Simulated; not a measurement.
## Run report: MoSe, geometry relaxation

System: MoSe (2 atoms in the cell).
Method: DFT PBE+U, scalar-relativistic, plane waves, PAW, Ueff = 4.38 eV on Mo d, spin-polarised.

The structure was built on a prototype by a generator; it need not be a known phase. Figures and captions count atoms from 1; the log counts them from 0 in places.

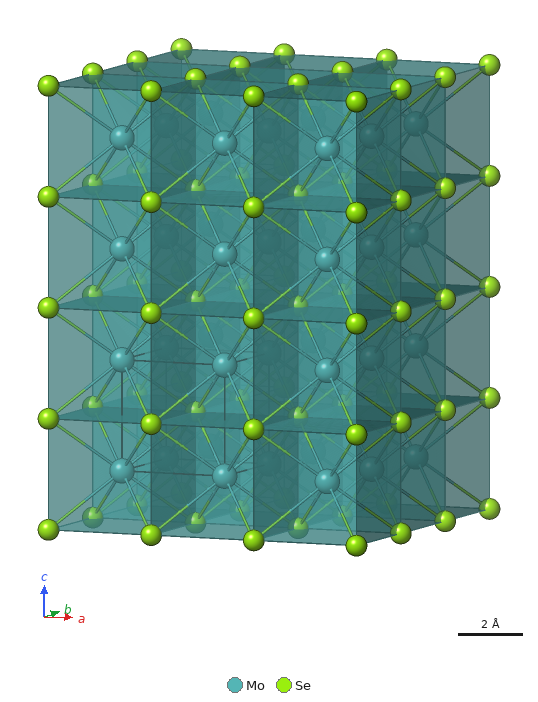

*The input geometry (polyhedral view of the cell of the calculation, repeated 2 × 2 × 3, seen slightly off an axis; polyhedra are completed across the faces of the cell). An atom can appear more than once, as a periodic image.*

Key numbers

```json
{"quantity": "outcome", "value": "converged"}
{"quantity": "space group (tolerance 0.01 Å)", "value": "Pm-3m (221)"}
{"quantity": "electrons treated", "value": "30"}
{"quantity": "free energy", "value": "−10421.2643 eV"}
{"quantity": "Fermi energy", "value": "12.535 eV"}
{"quantity": "gap on the k-point mesh", "value": "none (metallic)"}
{"quantity": "net moment of the cell", "value": "4.00 μB"}
{"quantity": "integrated absolute moment", "value": "4.86 μB"}
{"quantity": "pressure", "value": "−0.01 GPa"}
{"quantity": "final volume", "value": "44.11 Å³"}
{"quantity": "largest force (length of the vector) at the end", "value": "under 0.001 eV/Å"}
{"quantity": "final cell", "value": "a = 3.533 Å, b = 3.533 Å, c = 3.533 Å, α = 90.00°, β = 90.00°, γ = 90.00°"}
{"quantity": "hardware", "value": "1 thread of Arm Neoverse V1, 24 GiB of memory available, shared host"}
{"quantity": "wall time", "value": "24 s"}
{"quantity": "peak memory", "value": "0.47 GiB"}
```

The electronic state found may not be the lowest one.

The input
```yaml
crystal:
  lattice:
    - [3.5333486654, 0.0, 0.0]
    - [0.0, 3.5333486654, 0.0]
    - [0.0, 0.0, 3.5333486654]
  atoms:
    - { symbol: Mo, position: [0.0, 0.0, 0.0], spin: 4.08 }
    - { symbol: Se, position: [0.5, 0.5, 0.5], spin: -0.46 }
basis:
  ecutwfc: 420
kpoints:
  mp_grid: { grid: [12, 12, 12] }
hamiltonian:
  xc: pbe
  hubbard: { sites: [{ species: Mo, l: d, u_eff: 4.38 }] }
scf:
  occupations: { method: gaussian, width: 0.1 }
output:
  forces: true
  stress: true
  eigenvalues: true
  populations: true
magnetization:
  spin_polarized: true
relax:
  adjacent_minimum: "off"
  f_tol: 0.01
  max_steps: 80
  cell: { stress_tol: 0.05 }
```

Launch command:
```bash
dft run input.yaml --threads 1 --pin off --max-ram 2560MiB --backend cpu --events-out ev --progress --plain --runs-dir out
```

The program's output
```
Mo: projections on atomic orbitals take those of the free atom [Ar 3d10] 4s2 4p6 4d5 5s1, of charge +0.00 (hamiltonian.pseudopotentials.projection_atoms); the dataset's partial waves leave at most 6.0e-6 of an orbital's norm unspanned inside its sphere
Se: projections on atomic orbitals take those of the free atom [Ar] 3d10 4s2 4p4, of charge +0.00 (hamiltonian.pseudopotentials.projection_atoms); the dataset's partial waves leave at most 2.3e-6 of an orbital's norm unspanned inside its sphere
Engine: dft, aarch64-unknown-linux-gnu
Pseudopotentials: kind: paw
Pseudopotential: Mo, paw, valence charge 14, recommended cutoff 420 eV (normal), Mo.paw
Pseudopotential: Se, paw, valence charge 16, recommended cutoff 420 eV (normal), Se.paw
Functional definition: PBE
  parameter kappa = 0.804
  parameter beta = 0.06672455060314922
  exchange = pbe_x(kappa = kappa, mu = beta*pi^2/3)
  correlation = pbe_c(beta = beta)
Crystal: 2 atoms, lattice volume = 44.112 Å³
Basis set: ecut = 420 eV, 847 PW (Γ), exchange–correlation on 48×48×48 points (8 copies of the dense FFT grid, shifted against one another)
Bands: 22, of which v1, the nominal top of the filled ones, is band 15 counted from 1 (14 counted from 0)
Symmetry: 48 space group operations
Space group: Pm-3m (ITA 221), of the structure as read, at distance tolerance 3.5e-5 Å
Magnetic group: BNS 221.92 (UNI 1594), of the structure as read, at distance tolerance 3.5e-5 Å
k-points: 84 of 1728
Non-local potential: Mo, projectors of the file, l = 0: 3, l = 1: 2, l = 2: 2, l = 3: 1
Non-local potential: Se, projectors of the file, l = 0: 2, l = 1: 2, l = 2: 3, l = 3: 1
PAW form: soft (Blöchl's): semilocal exchange-correlation on the pseudo side does not see the compensation charge
PAW one-centre angular grid: Mo, 590 points (default); XC on 64 Gauss nodes
PAW one-centre angular grid: Se, 590 points (default); XC on 64 Gauss nodes
Initial density: superposition of atomic densities (chi_scale 0.1, normalization cell)
Starting moments: Σ|m| = 4.54 μB on 2 of 2 sites
Initial wavefunctions: pseudopotential atomic-orbital guess
Functional: x = pbe(κ = 0.804, μ = 0.2195149727645171), c = pbe(β = 0.06672455060314922)
SCF iter   1: F=—  HF=-10421.397115 eV  |F-HF|=—  |Δ(HF+E_count)|=         —  Δρ=2.26e-2 (↑1.35e-2 ↓2.26e-2)  dr2=1.15e0  dr2_m=2.75e-2  M=4.000 μB ∫|m|=4.548 μB  β_m=1.00  ethr=3.10e-3  ⟨swp⟩=5.6  Hψ=17019  notcnv=0
preconditioner: auto → Kerker (q_TF=auto, 2.558 Å⁻¹)  [metal: Δε(μ)=0.099 eV  Ē_g=10.380 eV  σ=0.100 eV  W_gap=0.43  n_scr=18 (ndim 8)  ℏωp=19.4 eV  f_vac=0.000  D(μ)=0.37/eV (n_scr^D=0)]
spin=Collinear: Kerker preconditioning applied to the charge; magnetization (m = ρ↑ − ρ↓) channel mixes plain (no charge-response kernel on spin).
SCF iter   2: F=—  HF=-10421.344279 eV  |F-HF|=—  |Δ(HF+E_count)|=   5.28e-2  Δρ=1.41e-2 (↑8.57e-3 ↓1.41e-2)  dr2=5.26e-1  dr2_m=4.05e-3  M=4.000 μB ∫|m|=4.684 μB  β_m=1.00  ethr=3.10e-3  ⟨swp⟩=2.0  Hψ=5937  notcnv=0  defer=220
SCF iter   3: F=—  HF=-10421.240267 eV  |F-HF|=—  |Δ(HF+E_count)|=   1.04e-1  Δρ=8.17e-3 (↑8.17e-3 ↓5.52e-3)  dr2=2.10e-2  dr2_m=1.14e-2  M=4.000 μB ∫|m|=4.835 μB  β_m=1.00  ethr=1.75e-3  ⟨swp⟩=2.1  Hψ=5001  notcnv=0  defer=228
SCF iter   4: F=—  HF=-10421.253659 eV  |F-HF|=—  |Δ(HF+E_count)|=   1.34e-2  Δρ=1.74e-3 (↑1.48e-3 ↓1.74e-3)  dr2=5.23e-3  dr2_m=5.76e-5  M=4.000 μB ∫|m|=4.854 μB  β_m=1.00  ethr=7.00e-5  ⟨swp⟩=2.0  Hψ=7193  notcnv=0  defer=226
SCF iter   5: F=—  HF=-10421.259104 eV  |F-HF|=—  |Δ(HF+E_count)|=   5.45e-3  Δρ=7.47e-4 (↑7.47e-4 ↓6.93e-4)  dr2=4.28e-4  dr2_m=3.65e-5  M=4.000 μB ∫|m|=4.867 μB  β_m=0.30  ethr=1.74e-5  ⟨swp⟩=2.2  Hψ=4615  notcnv=0  defer=226
Mixer restart at iter 5: flushing history
spin-set hold released at iteration 5 (site moments contracting): the magnetisation degrees of freedom join the quasi-Newton model from the next iteration; the mixer history was flushed
SCF iter   6: F=—  HF=-10421.261433 eV  |F-HF|=—  |Δ(HF+E_count)|=   2.33e-3  Δρ=6.38e-4 (↑6.38e-4 ↓5.20e-4)  dr2=2.23e-4  dr2_m=3.70e-5  M=4.000 μB ∫|m|=4.871 μB  β_m=0.59  ethr=1.43e-6  ⟨swp⟩=2.0  Hψ=5626  notcnv=0  defer=226
SCF iter   7: F=—  HF=-10421.264243 eV  |F-HF|=—  |Δ(HF+E_count)|=   2.81e-3  Δρ=2.62e-4 (↑2.62e-4 ↓1.75e-4)  dr2=5.07e-5  dr2_m=5.55e-6  M=4.000 μB ∫|m|=4.877 μB  β_m=0.64  ethr=7.45e-7  ⟨swp⟩=2.1  Hψ=5597  notcnv=0  defer=226
SCF iter   8: F=—  HF=-10421.264319 eV  |F-HF|=—  |Δ(HF+E_count)|=   7.53e-5  Δρ=8.58e-5 (↑8.17e-5 ↓8.58e-5)  dr2=9.02e-6  dr2_m=3.24e-7  M=4.000 μB ∫|m|=4.879 μB  β_m=0.82  ethr=1.69e-7  ⟨swp⟩=2.4  Hψ=6222  notcnv=0  defer=226
SCF iter   9: F=—  HF=-10421.264330 eV  |F-HF|=—  |Δ(HF+E_count)|=   1.08e-5  Δρ=2.98e-5 (↑2.28e-5 ↓2.98e-5)  dr2=1.29e-6  dr2_m=3.43e-8  M=4.000 μB ∫|m|=4.879 μB  β_m=0.91  ethr=3.01e-8  ⟨swp⟩=2.0  Hψ=4214  notcnv=0  defer=226
iter 10 did not close the SCF: its close was put off until two iterations running show no level that it waits for move by more than its bar (scf_convergence_deferred on its scf_iter line)
SCF iter  10: F=-10421.264331 eV  HF=-10421.264331 eV  |F-HF|=2.67e-8  |Δ(HF+E_count)|=   1.44e-6  Δρ=6.28e-6 (↑6.28e-6 ↓5.81e-6)  dr2=4.45e-8  dr2_m=3.36e-9  M=4.000 μB ∫|m|=4.880 μB  β_m=0.95  ethr=3.33e-10  ⟨swp⟩=6.8  Hψ=15235  notcnv=0
iter 11 did not close the SCF: its close was put off until two iterations running show no level that it waits for move by more than its bar (scf_convergence_deferred on its scf_iter line)
SCF iter  11: F=-10421.264331 eV  HF=-10421.264331 eV  |F-HF|=8.73e-11  |Δ(HF+E_count)|=   3.98e-8  Δρ=6.36e-7 (↑5.37e-7 ↓6.36e-7)  dr2=3.20e-10  dr2_m=1.07e-11  M=4.000 μB ∫|m|=4.880 μB  β_m=0.98  ethr=1.48e-10  ⟨swp⟩=2.2  Hψ=10783  notcnv=0
SCF iter  12: F=-10421.264331 eV  HF=-10421.264331 eV  |F-HF|=3.64e-12  |Δ(HF+E_count)|=  1.36e-10  Δρ=1.13e-7 (↑9.03e-8 ↓1.13e-7)  dr2=1.59e-11  dr2_m=5.24e-13  M=4.000 μB ∫|m|=4.880 μB  ethr=1.07e-12  ⟨swp⟩=1.0  Hψ=9047  notcnv=0
SCF 1 converged in 12 iterations: F = -10421.264331 eV  dr2 = 1.59e-11
  greatest PAW one-centre occupation: 1.000 electrons in one spin orbital (limit 2), on the Se atom at site 1 (counted from 0), in its partial waves of l = 2
relax step   1: F+E_penalty+E_count = -10421.26433099 eV  Δ(F+E_penalty+E_count) = +0.000e0 eV  max|allowed force component| = 8.834e-31 eV/Å  Δτ_max = 0.0000 Å  P = -0.007 GPa  Ω = 44.112 Å³  (12 SCF iters, dr2 threshold 1.00e-7 eV, accepted)
Initial density: handed on by an earlier stage of this run
Starting moments: Σ|m| = 4.54 μB on 2 of 2 sites; this step starts from the density that it was given
Initial wavefunctions: pseudopotential atomic-orbital guess (no wavefunctions were taken with the density)
iter 1 solved again at ethr=3.83e-9 eV; its pass at ethr=3.10e-3 eV (dr2=1.15e-6 eV) is discarded
SCF iter   1: F=—  HF=-10421.264331 eV  |F-HF|=—  |Δ(HF+E_count)|=         —  Δρ=1.37e-7 (↑9.97e-8 ↓1.37e-7)  dr2=2.05e-11  dr2_m=8.78e-13  M=4.000 μB ∫|m|=4.880 μB  β_m=0.30  ethr=3.83e-9  ⟨swp⟩=3.5  Hψ=28421  notcnv=0
preconditioner: auto → Kerker (q_TF=auto, 2.558 Å⁻¹)  [metal: Δε(μ)=0.086 eV  Ē_g=10.453 eV  σ=0.100 eV  W_gap=0.42  n_scr=18 (ndim 8)  ℏωp=19.4 eV  f_vac=0.000  D(μ)=0.34/eV (n_scr^D=0)]
spin=Collinear: Kerker preconditioning applied to the charge; magnetization (m = ρ↑ − ρ↓) channel mixes plain (no charge-response kernel on spin).
SCF iter   2: F=—  HF=-10421.264331 eV  |F-HF|=—  |Δ(HF+E_count)|=   2.05e-8  Δρ=8.75e-8 (↑7.27e-8 ↓8.75e-8)  dr2=1.00e-11  dr2_m=2.97e-13  M=4.000 μB ∫|m|=4.880 μB  β_m=0.53  ethr=1.00e-12  ⟨swp⟩=2.4  Hψ=6211  notcnv=0
SCF iter   3: F=-10421.264331 eV  HF=-10421.264331 eV  |F-HF|=0.00e0  |Δ(HF+E_count)|=    0.00e0  Δρ=5.22e-8 (↑4.11e-8 ↓5.22e-8)  dr2=3.33e-12  dr2_m=1.00e-13  M=4.000 μB ∫|m|=4.880 μB  ethr=1.00e-12  ⟨swp⟩=3.4  Hψ=13795  notcnv=0
SCF 2 converged in 3 iterations: F = -10421.264331 eV  dr2 = 3.33e-12
relax step   2: F+E_penalty+E_count = -10421.26433099 eV  Δ(F+E_penalty+E_count) = +0.000e0 eV  max|allowed force component| = 7.165e-30 eV/Å  Δτ_max = 0.0000 Å  P = -0.007 GPa  Ω = 44.112 Å³  stress off target by 7.02e-3 GPa  SCF on the basis re-selected at this cell (its energy is not comparable with the rows above)  (3 SCF iters)
```

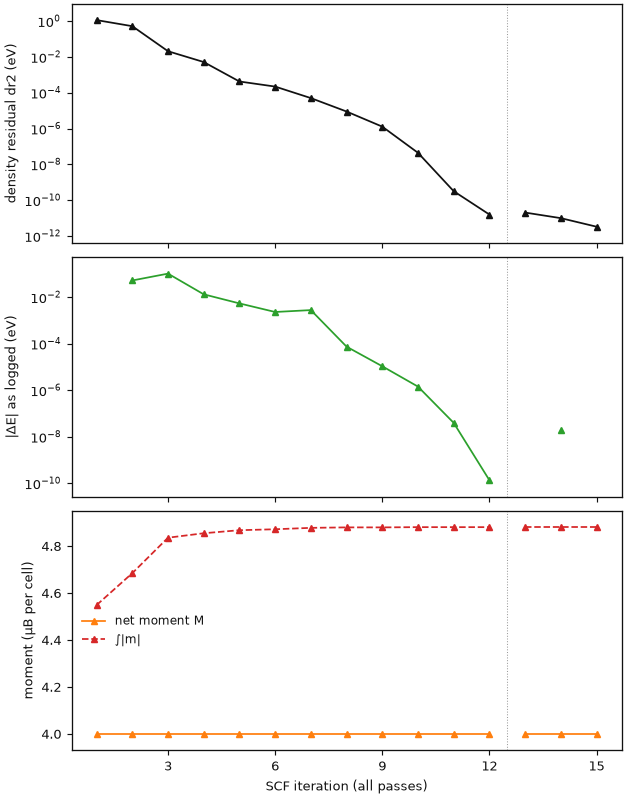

*Convergence of the self-consistent field: density residual dr2, size of the energy change and magnetic moment against the SCF iteration. The dotted lines part the SCF passes of the relaxation: geometry steps, rejected trials and re-solves on a re-selected basis.*

The passes take 12 and 3 iterations. The net moment stays at 4.0 μB per cell.

```
basis re-selected at this cell: Δ(F+E_penalty+E_count) = +0.000e0 eV, ΔP = -0.000 GPa vs the last step (what re-selecting the basis moved, of the pressure what is left beyond the Pulay correction that the steps carried, after the strain that the cell walked since its last selection, with what the two solves' SCF thresholds leave and, on support functions, any second-order correction that the steps lacked; it is no measure of the basis error at this ecutwfc). This SCF's stress stands 7.02e-3 GPa from its target on what of the cell is left free (relax.cell.stress_tol is 5.00e-2 GPa) and its largest allowed force component is 7.17e-30 eV/Å (relax.f_tol is 1.00e-2 eV/Å): within both
SCF converged after 3 iterations
Magnetization: 4.0000 μB (17.0000 up, 13.0000 down)
Absolute magnetization: 4.8577 μB (∫|ρ↑−ρ↓|, with the PAW one-centre terms)
Spin contamination: 0.3327 ħ² per cell (⟨S²⟩ above its minimum at these occupations)
Per-site moments (μB) at R_I (Å): [(3.7059511528499756, 1.262237503174), (-0.4092031686941826, 1.262237503174)]
Free energy (F): -10421.264331 eV
Harris-Foulkes:  -10421.264331 eV  (|F-HF|=0.00e0)
Internal energy: -10421.262633 eV  (E = F + TS)
E sigma→0 (E₀):  -10421.263482 eV
Entropy (-TS):   -0.001698 eV (-0.849 meV/atom)
Fermi energy:    12.534629 eV
--- Per-component energies (eV) ---
  E_band       = -494.924404
  E_kinetic    = 559.516462
  E_local      = -3231.929191  (includes V_loc(G=0)·N_el)
  E_nonlocal   = -446.106545
  E_hartree    = 1442.727100
  E_xc         = -286.032989
  E_vxc        = -324.831056  (∫ρ·V_xc dr)
  E_hubbard    = 1.352524  (on-site DFT+U / exact-exchange correction)
  E_vhub       = -8.129623  (the Hubbard potential's part of the band-sum identity)
  E_paw        = -5115.482844  (= ΣΔE_a)
  E_vpaw       = 71.101832  (= ΣTr[D̂ρ^β])
  E_aug_tail   = -0.000561  (compensation charges beyond the density's cutoff)
  E_ewald      = -3345.306588
  E_smearing   = -0.001698  (= −TS)
  E_closure    = 0.000000  (closes the sum)
  Σ components = -10421.264331   (vs F -10421.264331, Δ=0.00e0)
--- Forces (eV/Å), atoms counted from 1 ---
  atom   1  Mo    -0.00000000     0.00000000     0.00000000
  atom   2  Se    -0.00000000    -0.00000000    -0.00000000
  max |Σ_I F_I| component: 3.26e-29 eV/Å
--- Stress (GPa, compression-positive) ---
       -0.007023       0.000000       0.000000
        0.000000      -0.007023       0.000000
        0.000000      -0.000000      -0.007023
  P = ⅓ Tr σ = -0.0070 GPa (-0.070 kbar)
--- Band table (eV; the first three rows and the last of 168) ---
  k-point 0 ↑: bands = ["-49.1753", "-35.5371", "-35.5371", "-35.5371", "-35.5363", "-35.5363", "-23.3882", "-23.3882", "-23.3882", "-1.5902", "7.3499", "7.3499", "10.2346", "10.2346", "10.2346", "11.0096", "11.0096", "11.0096", "12.3787", "20.5077", "20.5077", "25.3300"]
  k-point 1 ↑: bands = ["-49.1751", "-35.5371", "-35.5371", "-35.5371", "-35.5362", "-35.5361", "-23.3938", "-23.3878", "-23.3878", "-1.5391", "7.3346", "7.3758", "9.8995", "9.8995", "10.2436", "10.4511", "11.3935", "11.3935", "13.0224", "20.3370", "20.6831", "24.6208"]
  k-point 2 ↑: bands = ["-49.1747", "-35.5371", "-35.5371", "-35.5370", "-35.5362", "-35.5358", "-23.4089", "-23.3865", "-23.3865", "-1.3936", "7.1598", "7.4481", "9.4076", "9.4076", "9.8691", "10.2685", "12.0306", "12.0306", "13.9669", "19.9010", "21.0739", "23.2967"]
  k-point 83 ↓: bands = ["-46.7497", "-35.5943", "-35.5943", "-35.5943", "-35.5929", "-35.5929", "-20.7491", "-20.7491", "-20.7491", "0.0149", "8.0875", "8.0875", "8.0875", "15.9858", "15.9858", "15.9858", "17.9008", "17.9008", "17.9008", "18.0426", "18.0426", "20.6343"]
Occupation matrices written to [file]
--- Relaxed structure (1 steps of the walk, 1 accepted, 1 SCFs on fresh bases) ---
  F+E_penalty+E_count = -10421.26433099 eV   max|allowed force component| = 7.165e-30 eV/Å   (the final SCF, on the basis selected at the relaxed cell)
  cell:  # Å, volume = 44.1123 Å³
    - [3.5333486654, 0.0, 0.0]
    - [0.0, 3.5333486654, 0.0]
    - [0.0, 0.0, 3.5333486654]
  atoms:
    - { symbol: Mo, position: [0.0, 0.0, 0.0] }
    - { symbol: Se, position: [0.5, 0.5, 0.5] }
--- Löwdin populations: 2 sites ---
  site symbol       q [e]    m [muB]
     0     Mo     13.4591     4.4576
     1     Se     16.4308    -0.5241
  spilling = 0.003667 (of n_electrons = 30.000000)
```

File populations.tsv
```
# site	symbol	l	j	q_up	q_dn
# orbitals = lowdin
# n_electrons = 30.000000
# spilling = 0.003667
# projection_atom_Mo: [Ar 3d10] 4s2 4p6 4d5 5s1
# projection_atom_Se: [Ar] 3d10 4s2 4p4
0	Mo	0_4S	-	0.995171	0.994410
0	Mo	0_5S	-	0.328645	0.195350
0	Mo	1_4P	-	2.999047	2.997680
0	Mo	2_4D	-	4.635526	0.313312
1	Se	0_4S	-	0.968548	0.922972
1	Se	1_4P	-	1.984845	2.554605
1	Se	2_3D	-	4.999982	4.999890
```

Trajectory as extended XYZ (Å, eV, eV/Å), 2 frames, from step=1 to step=2
```
2
Lattice="3.5333 0.0000 0.0000 0.0000 3.5333 0.0000 0.0000 0.0000 3.5333" Properties=species:S:1:pos:R:3:forces:R:3 step=1 energy=-10421.26433 pressure_GPa=-0.01
Mo    0.0000    0.0000    0.0000    0.0000   0.0000   0.0000
Se    1.7667    1.7667    1.7667    0.0000   0.0000   0.0000
2
Lattice="3.5333 0.0000 0.0000 0.0000 3.5333 0.0000 0.0000 0.0000 3.5333" Properties=species:S:1:pos:R:3:forces:R:3 step=2 energy=-10421.26433 pressure_GPa=-0.01
Mo    0.0000    0.0000    0.0000    0.0000   0.0000   0.0000
Se    1.7667    1.7667    1.7667    0.0000   0.0000   0.0000
```

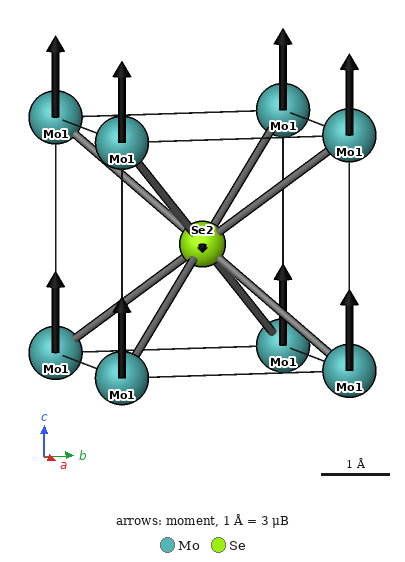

*Magnetic moments of the sites as black arrows (ball-and-stick view of the cell of the calculation, seen slightly off an axis; atoms are numbered from 1 in the order of the input); small moments hardly show. The run is collinear, so the axis drawn is arbitrary.*

Site moments: Mo1 (3.71 μB); Se2 (−0.41 μB). They are counted near the atoms and needn't add up to the moment of the cell.

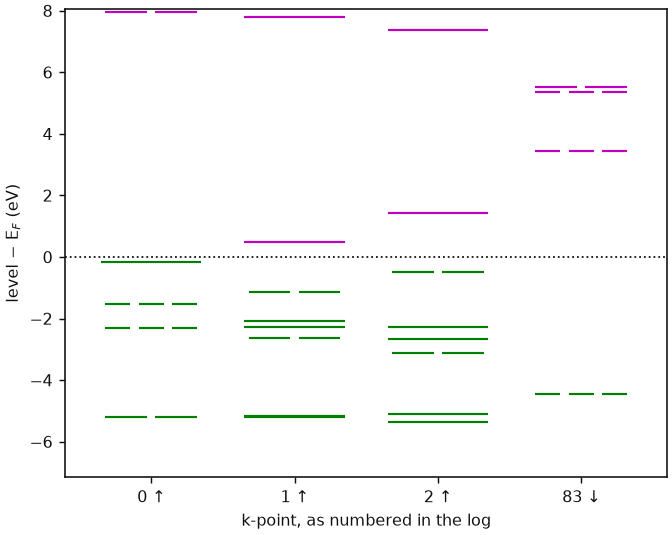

*Kohn–Sham levels near the Fermi level (dotted) at the few k-points that the log prints; levels within 0.02 eV of each other stand side by side.*

The system is metallic on the full mesh.
